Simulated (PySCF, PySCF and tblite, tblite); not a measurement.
**C6H6ClF2+: a path driven as rotation about a bond, and NMR exchange**

Aim: the barrier and rate of rotation about a bond in C6H6ClF2+ (`C=C[C+](C=C(F)F)CCl`), and what it does to NMR lines.

Computed with tblite 0.8.0 (tight binding) and PySCF 2.14.0 (DFT, with response routines of our own); each step states its level. Atoms count from 0 throughout.

## 1. The molecule as given

15 atoms, charge 1, multiplicity 1; geometry from: force field or distance geometry start.

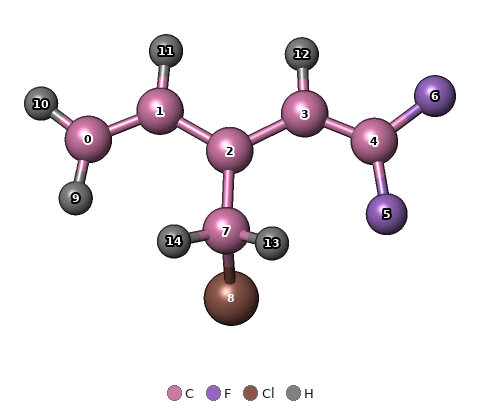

The starting geometry (carbon pink, fluorine purple, chlorine brown, hydrogen grey), atoms numbered.

## 2. GFN2-xTB relaxation, start minimum

The job: settings as JSON, then the geometry in Å.

```
{"job": {"xc": "GFN2-xTB", "basis": "xTB", "kind": "relax"}, "charge": 1, "multiplicity": 1}
C      1.908300    -1.398000     0.984900
C      1.063200    -0.347900     1.090400
C      0.076900     0.095100     0.136000
C     -0.870300     1.178800     0.459600
C     -1.884400     1.667700    -0.241500
F     -2.193700     1.205500    -1.479500
F     -2.622000     2.671700     0.275000
C      0.025600    -0.538000    -1.229700
Cl    -1.103300    -1.922300    -1.233500
H      1.914300    -2.059900     0.133100
H      2.588500    -1.631200     1.788800
H      1.116400     0.219900     2.026600
H     -0.733100     1.617300     1.461800
H     -0.285400     0.155700    -2.018000
H      0.994700    -0.906500    -1.549200
```

On the command line:

```
> OMP_NUM_THREADS=1 python ens_run.py task.json out
```

The driver reads the study from task.json and runs its stages one after another.

What it wrote:

```text
step      E/eV     max force
  0    -798.98519    3.543
  1    -799.20955    2.519
  2    -799.32221    1.619
  3    -799.40249    0.765
  4    -799.41622    0.399
  5    -799.43150    0.327
  6    -799.44091    0.353
  7    -799.45209    0.267
  8    -799.46476    0.285
  9    -799.47401    0.242
 10    -799.48024    0.166
 11    -799.48508    0.152
 12    -799.48955    0.198
 13    -799.49351    0.192
 14    -799.49654    0.127
 15    -799.49883    0.128
 16    -799.50048    0.124
 17    -799.50154    0.105
 18    -799.50228    0.055
 19    -799.50292    0.064
 20    -799.50350    0.070
 21    -799.50401    0.085
 22    -799.50449    0.066
 23    -799.50497    0.066
 24    -799.50542    0.067
 25    -799.50574    0.047
 26    -799.50596    0.033
 27    -799.50613    0.037
 28    -799.50631    0.037
 29    -799.50652    0.048
 30    -799.50674    0.041
 31    -799.50692    0.032
 32    -799.50706    0.028
 33    -799.50719    0.033
 34    -799.50732    0.036
 35    -799.50742    0.024
 36    -799.50749    0.020
 37    -799.50754    0.019
 38    -799.50758    0.023
 39    -799.50763    0.019
 40    -799.50768    0.018
 41    -799.50771    0.015
 42    -799.50776    0.017
 43    -799.50782    0.026
 44    -799.50795    0.044
 45    -799.50816    0.062
 46    -799.50844    0.063
 47    -799.50871    0.043
 48    -799.50892    0.032
 49    -799.50907    0.030
 50    -799.50916    0.025
 51    -799.50921    0.016
 52    -799.50924    0.012
 53    -799.50928    0.020
 54    -799.50934    0.024
 55    -799.50939    0.020
 56    -799.50942    0.014
 57    -799.50944    0.013
 58    -799.50947    0.016
 59    -799.50950    0.014
 60    -799.50952    0.010
 61    -799.50953    0.009
 62    -799.50953    0.008
 63    -799.50954    0.007
 64    -799.50955    0.006
 65    -799.50955    0.005
 66    -799.50956    0.006
 67    -799.50956    0.008
 68    -799.50957    0.009
 69    -799.50958    0.009
 70    -799.50959    0.009
 71    -799.50960    0.009
 72    -799.50960    0.009
 73    -799.50962    0.012
 74    -799.50963    0.012
 75    -799.50964    0.010
 76    -799.50966    0.010
 77    -799.50967    0.010
 78    -799.50969    0.015
 79    -799.50972    0.018
 80    -799.50975    0.017
 81    -799.50979    0.017
 82    -799.50981    0.012
 83    -799.50982    0.007
 84    -799.50983    0.006
 85    -799.50983    0.005
 86    -799.50984    0.005
 87    -799.50984    0.003
 88    -799.50984    0.002
```

Relaxing gained 0.525 eV and moved the atoms by 0.15 Å on average (rms).

## 3. Relaxed scan, rotation

The job: settings as JSON, then the geometry in Å.

```
{"job": {"xc": "GFN2-xTB", "basis": "xTB", "coordinate": [["t", [0, 1, 2, 3], 0.25], ["t", [0, 1, 2, 7], 0.25], ["t", [11, 1, 2, 3], 0.25], ["t", [11, 1, 2, 7], 0.25]], "kind": "drive"}, "charge": 1, "multiplicity": 1}
C      1.909139    -1.346872     0.941603
C      1.007147    -0.355527     1.083270
C      0.079390     0.084805     0.088174
C     -0.839572     1.088499     0.480083
C     -1.814034     1.668213    -0.266172
F     -2.116945     1.390985    -1.497485
F     -2.584735     2.592758     0.204244
C      0.067613    -0.511719    -1.265520
Cl    -1.142691    -1.810426    -0.870927
H      2.002681    -1.949858     0.052901
H      2.574689    -1.595404     1.753069
H      0.959920     0.161166     2.033523
H     -0.784960     1.453904     1.498747
H     -0.325205     0.111910    -2.063557
H      1.003148    -0.974442    -1.567309
```

What it wrote:

```text
point  coordinate     E/eV
  0    102.000     -799.50210
  1    116.800     -799.48256
  2    131.400     -799.43029
  3    146.200     -799.34233
  4    161.200     -799.23216
  5    176.700     -799.14583
  6    192.600     -799.14381
  7    208.200     -799.23968
  8    223.100     -799.36155
  9    237.700     -799.45261
 10    252.300     -799.49351
 11    267.100     -799.49859
```

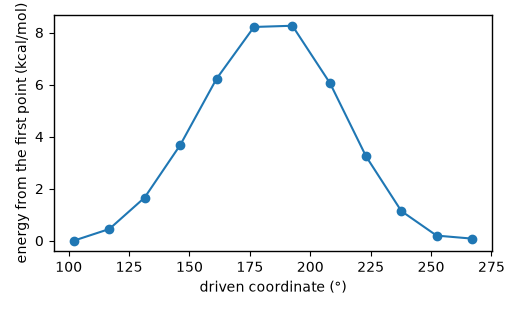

Energy along the scan.

## 4. Nudged elastic band, leg 1

Changed since step 3:

```diff
@@ -1,2 +1,2 @@
-{"job": {"xc": "GFN2-xTB", "basis": "xTB", "coordinate": [["t", [0, 1, 2, 3], 0.25], ["t", [0, 1, 2, 7], 0.25], ["t", [11, 1, 2, 3], 0.25], ["t", [11, 1, 2, 7], 0.25]], "kind": "drive"}, "charge": 1, "multiplicity": 1}
+{"job": {"xc": "GFN2-xTB", "basis": "xTB", "kind": "neb"}, "charge": 1, "multiplicity": 1}
 C      1.909139    -1.346872     0.941603
```

What it wrote:

```text
image   E - E0 / eV
  0       0.0000
  1       0.0261
  2       0.1570
  3       0.3656
  4       0.2607
  5       0.0505
  6       0.0095
```

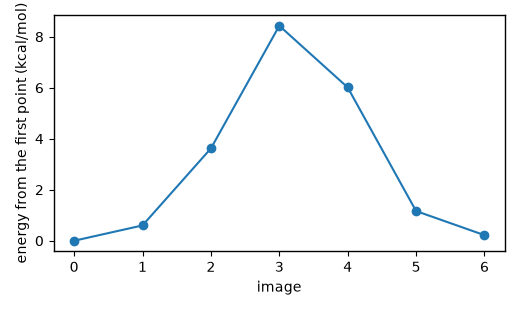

Energy along the band.

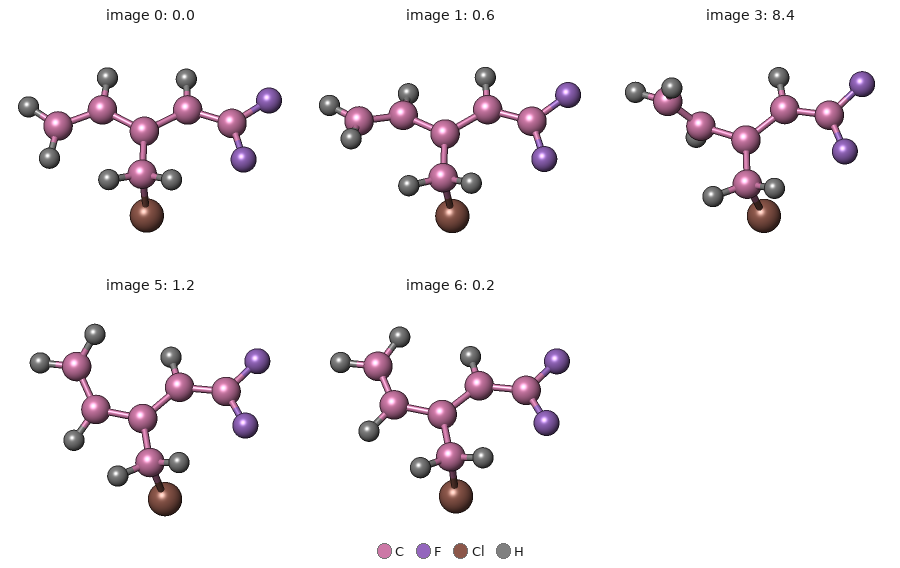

Images along the band, with energies in kcal/mol.

## 5. Saddle search, leg 1

The job: settings as JSON, then the geometry in Å.

```
{"job": {"xc": "GFN2-xTB", "basis": "xTB", "kind": "saddle"}, "charge": 1, "multiplicity": 1}
C      2.119764    -0.682483     1.021515
C      0.808626    -0.846713     0.958234
C     -0.074966    -0.189061    -0.004562
C     -0.658716     1.038140     0.378449
C     -1.495199     1.815915    -0.355502
F     -1.965955     1.529776    -1.532027
F     -1.930745     2.958379     0.056533
C     -0.270178    -0.840425    -1.314731
Cl    -1.711345    -1.717248    -0.634872
H      2.648957    -0.008355     0.368462
H      2.705664    -1.196226     1.764290
H      0.307640    -1.491787     1.672737
H     -0.409666     1.422186     1.360600
H     -0.572850    -0.228840    -2.159603
H      0.498968    -1.563259    -1.579521
```

What it wrote:

```text
step      E/eV     max force
  0    -799.14422   0.0692
  1    -799.13527   0.0987
  2    -799.13099   0.2274
  3    -799.13316   0.0341
  4    -799.13231   0.0480
  5    -799.13234   0.0033
lowest wavenumbers (cm-1): -224.7 47.4 83.8 126.2 130.0 172.6
```

Point group C1; 1 imaginary mode, 225i cm⁻¹, carried by H11, C0, H9, C1. Steps downhill from it reached both ends.

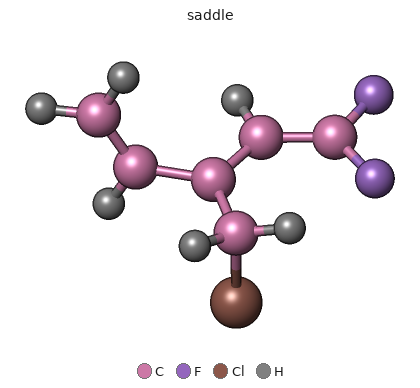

The saddle point.

## 6. Shieldings, start: PBE0/pcSseg-1

The job: settings as JSON, then the geometry in Å.

```
{"job": {"kind": "nmr", "xc": "PBE0", "basis": "pcSseg-1", "pop": false}, "charge": 1, "multiplicity": 1}
C      1.909139    -1.346872     0.941603
C      1.007147    -0.355527     1.083270
C      0.079390     0.084805     0.088174
C     -0.839572     1.088499     0.480083
C     -1.814034     1.668213    -0.266172
F     -2.116945     1.390985    -1.497485
F     -2.584735     2.592758     0.204244
C      0.067613    -0.511719    -1.265520
Cl    -1.142691    -1.810426    -0.870927
H      2.002681    -1.949858     0.052901
H      2.574689    -1.595404     1.753069
H      0.959920     0.161166     2.033523
H     -0.784960     1.453904     1.498747
H     -0.325205     0.111910    -2.063557
H      1.003148    -0.974442    -1.567309
```

What it wrote:

```text
coarse grid: 14032 points
cycle   1  E = -890.9111072804  dE =  1.738e+00  |g| = 7.627e-01  |ddm| = 3.666e+00
cycle   2  E = -890.6517532355  dE =  2.594e-01  |g| = 1.340e+00  |ddm| = 1.531e+00
cycle   3  E = -891.0351348509  dE = -3.834e-01  |g| = 1.363e-01  |ddm| = 1.058e+00
cycle   4  E = -891.0381263833  dE = -2.992e-03  |g| = 1.019e-01  |ddm| = 2.541e-01
cycle   5  E = -891.0410353039  dE = -2.909e-03  |g| = 1.354e-02  |ddm| = 9.936e-02
cycle   6  E = -891.0410680351  dE = -3.273e-05  |g| = 7.537e-03  |ddm| = 1.819e-02
cycle   7  E = -891.0410816245  dE = -1.359e-05  |g| = 1.797e-03  |ddm| = 6.746e-03
cycle   8  E = -891.0410822402  dE = -6.157e-07  |g| = 8.147e-04  |ddm| = 2.392e-03
final grid: 134440 points
cycle   9  E = -891.1056705688  dE = -4.830e-05  |g| = 7.718e-03  |ddm| = 3.667e-02
cycle  10  E = -891.1056577028  dE =  1.287e-05  |g| = 1.058e-02  |ddm| = 1.566e-02
cycle  11  E = -891.1056840509  dE = -2.635e-05  |g| = 1.982e-03  |ddm| = 1.053e-02
cycle  12  E = -891.1056848626  dE = -8.117e-07  |g| = 4.571e-04  |ddm| = 2.035e-03
cycle  13  E = -891.1056849072  dE = -4.453e-08  |g| = 1.487e-04  |ddm| = 4.404e-04
cycle  14  E = -891.1056849119  dE = -4.771e-09  |g| = 3.478e-05  |ddm| = 1.567e-04
cycle  15  E = -891.1056849122  dE = -2.435e-10  |g| = 1.765e-05  |ddm| = 4.453e-05
converged SCF energy = -891.1056849122

GIAO shielding tensors (ppm)
atom      isotropic    diamagn.    paramagn.     s11        s22        s33       span
  0 C        6.972     254.534    -247.562   -115.026    -38.527    174.467    289.493
  1 C       43.396     252.787    -209.391    -62.305     44.451    148.042    210.348
  2 C       -9.662     261.202    -270.865   -104.962    -81.739    157.714    262.676
  3 C       84.947     255.048    -170.101     22.707     89.350    142.784    120.078
  4 C        3.131     249.277    -246.146    -72.827     32.955     49.265    122.092
  5 F      160.853     473.228    -312.374      8.146    192.706    281.708    273.562
  6 F      156.027     468.151    -312.124     30.641    200.844    236.597    205.957
  7 C      142.160     246.641    -104.481    124.025    127.381    175.074     51.049
  8 Cl     582.947    1146.313    -563.366    278.579    517.953    952.308    673.729
  9 H       23.291      30.276      -6.985     17.543     23.045     29.286     11.743
 10 H       23.255      26.281      -3.026     20.173     23.141     26.451      6.278
 11 H       24.244      30.795      -6.551     21.803     22.949     27.981      6.177
 12 H       25.266      30.499      -5.232     21.438     26.001     28.359      6.921
 13 H       26.308      29.293      -2.984     22.240     25.174     31.511      9.271
 14 H       26.539      29.801      -3.262     23.197     23.650     32.772      9.574
```

Wall time 48 s (1 thread of Intel Xeon Platinum 8259CL at 2.50GHz, shared host); peak memory 0.85 GiB.

Key values: HOMO -13.04 eV, LUMO -8.86 eV.

## 7. Shieldings, saddle of leg 1: PBE0/pcSseg-1

The job: settings as JSON, then the geometry in Å.

```
{"job": {"kind": "nmr", "xc": "PBE0", "basis": "pcSseg-1", "pop": false}, "charge": 1, "multiplicity": 1}
C      2.102498    -0.603552     1.056503
C      0.813624    -0.876636     0.938754
C     -0.084902    -0.220200    -0.013407
C     -0.638671     1.019631     0.372278
C     -1.442530     1.830777    -0.362804
F     -1.893744     1.581356    -1.554346
F     -1.864110     2.971263     0.067821
C     -0.315507    -0.877169    -1.314080
Cl    -1.757072    -1.726935    -0.604120
H      2.593011     0.135820     0.446126
H      2.711970    -1.119388     1.777430
H      0.354206    -1.625549     1.574125
H     -0.396537     1.384634     1.363627
H     -0.621591    -0.263525    -2.156877
H      0.439355    -1.610528    -1.591029
```

What it wrote:

```text
coarse grid: 14032 points
cycle   1  E = -890.8841734707  dE =  1.779e+00  |g| = 7.866e-01  |ddm| = 3.609e+00
cycle   2  E = -890.6832930813  dE =  2.009e-01  |g| = 1.287e+00  |ddm| = 1.667e+00
cycle   3  E = -891.0178911166  dE = -3.346e-01  |g| = 1.025e-01  |ddm| = 1.038e+00
cycle   4  E = -891.0197676525  dE = -1.877e-03  |g| = 6.111e-02  |ddm| = 1.820e-01
cycle   5  E = -891.0207133640  dE = -9.457e-04  |g| = 1.216e-02  |ddm| = 7.219e-02
cycle   6  E = -891.0207349472  dE = -2.158e-05  |g| = 6.817e-03  |ddm| = 1.542e-02
cycle   7  E = -891.0207465741  dE = -1.163e-05  |g| = 1.392e-03  |ddm| = 6.990e-03
cycle   8  E = -891.0207470256  dE = -4.515e-07  |g| = 4.660e-04  |ddm| = 1.750e-03
final grid: 134440 points
cycle   9  E = -891.0846635919  dE = -4.328e-05  |g| = 6.785e-03  |ddm| = 3.050e-02
cycle  10  E = -891.0846601683  dE =  3.424e-06  |g| = 7.759e-03  |ddm| = 1.156e-02
cycle  11  E = -891.0846738264  dE = -1.366e-05  |g| = 1.862e-03  |ddm| = 7.373e-03
cycle  12  E = -891.0846744715  dE = -6.451e-07  |g| = 3.988e-04  |ddm| = 1.850e-03
cycle  13  E = -891.0846745057  dE = -3.421e-08  |g| = 1.590e-04  |ddm| = 4.621e-04
cycle  14  E = -891.0846745118  dE = -6.063e-09  |g| = 3.398e-05  |ddm| = 1.651e-04
cycle  15  E = -891.0846745120  dE = -2.806e-10  |g| = 8.302e-06  |ddm| = 3.992e-05
converged SCF energy = -891.0846745120

GIAO shielding tensors (ppm)
atom      isotropic    diamagn.    paramagn.     s11        s22        s33       span
  0 C       52.182     252.910    -200.727    -52.868     33.253    176.161    229.029
  1 C       44.862     256.863    -212.001    -65.774     66.781    133.579    199.352
  2 C      -28.727     260.414    -289.141   -140.908    -98.413    153.140    294.048
  3 C       85.672     254.697    -169.025     17.658     93.860    145.498    127.840
  4 C        4.520     250.351    -245.831    -67.568     31.147     49.982    117.550
  5 F      156.841     472.926    -316.085     -7.826    194.915    283.433    291.259
  6 F      153.652     468.130    -314.478     24.615    195.547    240.794    216.178
  7 C      130.421     247.338    -116.916    109.918    122.776    158.570     48.651
  8 Cl     652.485    1145.718    -493.233    296.890    731.498    929.068    632.178
  9 H       25.838      30.304      -4.466     21.795     25.331     30.388      8.593
 10 H       25.095      27.065      -1.970     22.558     24.539     28.189      5.631
 11 H       23.934      28.672      -4.737     21.828     22.603     27.372      5.544
 12 H       25.017      30.504      -5.487     21.645     24.745     28.661      7.016
 13 H       26.046      28.999      -2.953     22.541     24.571     31.026      8.484
 14 H       26.696      28.161      -1.465     23.675     23.961     32.452      8.777
```

It took 36 s on 1 thread of Intel Xeon Platinum 8259CL at 2.50GHz, shared host; peak memory 0.91 GiB.

Key values: HOMO -12.79 eV, LUMO -8.73 eV.

## 8. Shieldings, end: PBE0/pcSseg-1

The job: settings as JSON, then the geometry in Å.

```
{"job": {"kind": "nmr", "xc": "PBE0", "basis": "pcSseg-1", "pop": false}, "charge": 1, "multiplicity": 1}
C      1.876557    -0.406578     1.520298
C      1.055209    -0.939634     0.596041
C      0.039157    -0.253842    -0.142694
C     -0.330366     1.070437     0.192209
C     -1.267898     1.846596    -0.405343
F     -2.039229     1.513468    -1.394771
F     -1.509600     3.056227    -0.016536
C     -0.630974    -1.020877    -1.217433
Cl    -1.904123    -1.703715    -0.113995
H      1.871733     0.632361     1.807266
H      2.623019    -1.020706     1.998723
H      1.179877    -1.985392     0.344790
H      0.165279     1.544132     1.029161
H     -1.104852    -0.454339    -2.013320
H     -0.037973    -1.840579    -1.618420
```

What it wrote:

```text
coarse grid: 14032 points
cycle   1  E = -890.9128157930  dE =  1.741e+00  |g| = 7.581e-01  |ddm| = 3.678e+00
cycle   2  E = -890.6825080567  dE =  2.303e-01  |g| = 1.302e+00  |ddm| = 1.499e+00
cycle   3  E = -891.0347397146  dE = -3.522e-01  |g| = 1.169e-01  |ddm| = 1.014e+00
cycle   4  E = -891.0368047983  dE = -2.065e-03  |g| = 9.113e-02  |ddm| = 2.235e-01
cycle   5  E = -891.0390795363  dE = -2.275e-03  |g| = 1.238e-02  |ddm| = 8.667e-02
cycle   6  E = -891.0391042513  dE = -2.472e-05  |g| = 6.545e-03  |ddm| = 1.616e-02
cycle   7  E = -891.0391147287  dE = -1.048e-05  |g| = 1.721e-03  |ddm| = 6.282e-03
cycle   8  E = -891.0391153636  dE = -6.348e-07  |g| = 7.170e-04  |ddm| = 2.240e-03
final grid: 134440 points
cycle   9  E = -891.1039798699  dE = -4.580e-05  |g| = 7.458e-03  |ddm| = 3.766e-02
cycle  10  E = -891.1039694380  dE =  1.043e-05  |g| = 9.926e-03  |ddm| = 1.491e-02
cycle  11  E = -891.1039925145  dE = -2.308e-05  |g| = 1.986e-03  |ddm| = 9.947e-03
cycle  12  E = -891.1039933077  dE = -7.931e-07  |g| = 4.354e-04  |ddm| = 1.992e-03
cycle  13  E = -891.1039933492  dE = -4.156e-08  |g| = 1.496e-04  |ddm| = 4.420e-04
cycle  14  E = -891.1039933543  dE = -5.097e-09  |g| = 3.549e-05  |ddm| = 1.624e-04
cycle  15  E = -891.1039933546  dE = -2.708e-10  |g| = 1.508e-05  |ddm| = 4.118e-05
converged SCF energy = -891.1039933546

GIAO shielding tensors (ppm)
atom      isotropic    diamagn.    paramagn.     s11        s22        s33       span
  0 C       11.641     255.602    -243.961   -112.123    -27.109    174.155    286.279
  1 C       41.682     252.550    -210.868    -60.879     37.731    148.193    209.072
  2 C       -8.034     260.292    -268.325   -112.293    -69.630    157.822    270.115
  3 C       93.923     256.963    -163.040     24.841     96.135    160.793    135.952
  4 C        4.394     249.267    -244.873    -69.853     35.170     47.865    117.718
  5 F      168.577     473.094    -304.518     17.836    206.937    280.956    263.121
  6 F      162.105     468.624    -306.519     43.087    209.269    233.960    190.873
  7 C      133.902     246.767    -112.864    119.513    124.611    157.584     38.070
  8 Cl     627.721    1145.677    -517.956    344.403    575.816    962.944    618.541
  9 H       23.315      30.713      -7.398     18.267     23.256     28.423     10.155
 10 H       23.375      26.344      -2.968     20.125     23.089     26.912      6.787
 11 H       24.326      30.238      -5.912     21.351     22.131     29.495      8.144
 12 H       24.887      32.079      -7.192     20.524     25.788     28.348      7.824
 13 H       26.160      28.924      -2.764     22.303     24.946     31.232      8.930
 14 H       26.973      28.462      -1.489     23.432     24.086     33.402      9.969
```

Wall time 36 s (1 thread of Intel Xeon Platinum 8259CL at 2.50GHz, shared host); peak memory 0.86 GiB.

Key values: HOMO -13.07 eV, LUMO -8.79 eV.

(Part 1 of 2 ends here.)
